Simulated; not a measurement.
## Single-point calculation, with input and output: GaSb

The run: single-point calculation of GaSb (2 atoms in the cell). Method and program: DFT, PBE, plane waves, PAW.

The structure was built on a prototype by a generator. The geometry comes from this level: r2SCAN.

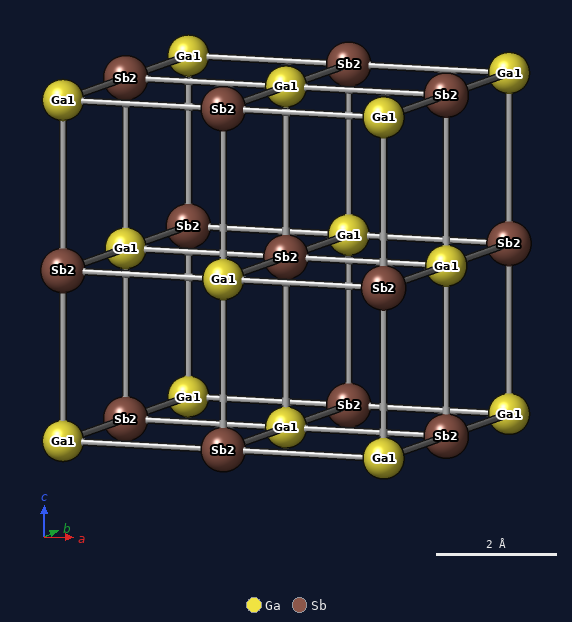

Figure 1. The structure as given in the input (ball-and-stick view of the cell 4 times as large as that of the calculation, set on its symmetry axes, seen slightly off an axis; atoms are numbered from 1 in the order of the input). An atom can appear more than once, as a periodic image.

**Input file**
```yaml
crystal:
  lattice:
    - [0.0, 2.8731179453, 2.8731179453]
    - [2.8731179453, 0.0, 2.8731179453]
    - [2.8731179453, 2.8731179453, 0.0]
  atoms:
    - { symbol: Ga, position: [0.0, 0.0, 0.0] }
    - { symbol: Sb, position: [0.5, 0.5, 0.5] }
kpoints:
  mp_grid: { grid: [4, 4, 4] }
hamiltonian:
  xc: pbe
scf:
  occupations: { method: fermi_dirac, width: 0.02 }
output:
  optics:
    e_range: [2, 20]
    de: 0.2
    sigma: -0.1
    scissors: 0
    scheme: fermi_dirac
    drude_damping: 0.1
    bands: { spectra_wanted_up_to: 20 }
```

Machine: 4 threads of Arm Neoverse V2, 24 GiB of memory available, shared host.

Launch command:
```bash
dft run input.yaml --threads 4 --pin off --max-ram 3686MiB --backend cpu --events-out ev --progress --plain --runs-dir out
```

**What the program printed**
```
Error: invalid value for `output.optics.sigma`: must be finite and > 0; got -0.1 eV
```

**What the run reported**

| quantity | value |
| --- | --- |
| outcome | refused by the program |
| space group (tolerance 0.01 Å) | Fm-3m (225) |

**Diagnosis**

Some settings of this run were drawn to be unusual or wrong. The program refused the input: “invalid value for `output.optics.sigma`: must be finite and > 0; got -0.1 eV”

Timing: the run behind this (2 atoms in its input) lasted 0.05 s of wall time on 4 threads of Arm Neoverse V2. The machine was shared, and the program was a development build.
